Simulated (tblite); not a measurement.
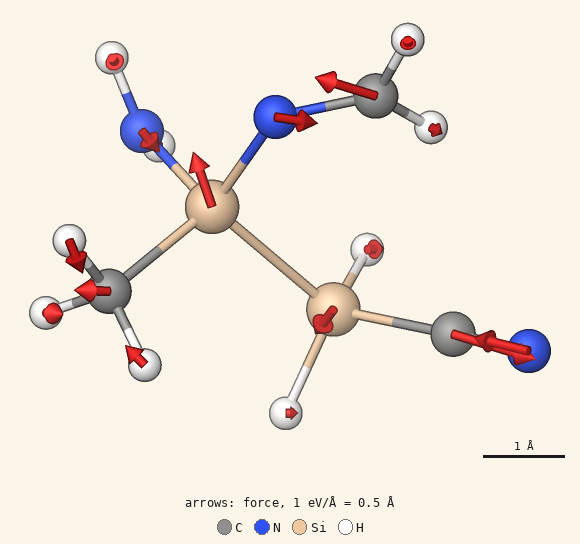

Starting geometry of C3H9N3Si2 with the computed forces as red arrows. A ball-and-stick model, seen at a tilt.

Theory: GFN2-xTB geometry optimisation, gas phase in tblite. 

**Is this structure relaxed? If not, where do the atoms go?**

It isn't relaxed: the largest force vector, on a C atom, is 2.45 eV/Å. The final displacements have little in common with the starting forces (cosine between the two patterns 0.21). Over 99 geometry steps the energy falls by 11.7 kcal/mol. An H atom moves most after the best rigid fit: 0.82 Å. Largest moves by element: H 0.82 Å, Si 0.29 Å, N 0.26 Å, C 0.26 Å. Some distances before and after: Si–Si 2.234 → 2.320 Å, C–Si 1.827 → 1.871 Å, C–Si 1.866 → 1.899 Å, N–Si 1.770 → 1.739 Å. Among the angles between lasting bonds that change: C–N–Si 122.1° → 133.8°, Si–Si–H 106.8° → 117.0°, H–N–H 118.0° → 108.9°. Among other motions, groups turn about N–Si by about 60°, N–Si by about 25°.

Time and hardware: the GFN2-xTB geometry optimisation behind this (17 atoms in its input) needed 1.4 s (wall time) on one thread of Arm Neoverse N1, with a peak memory of 0.18 GiB. The host was shared, so the time is rough.
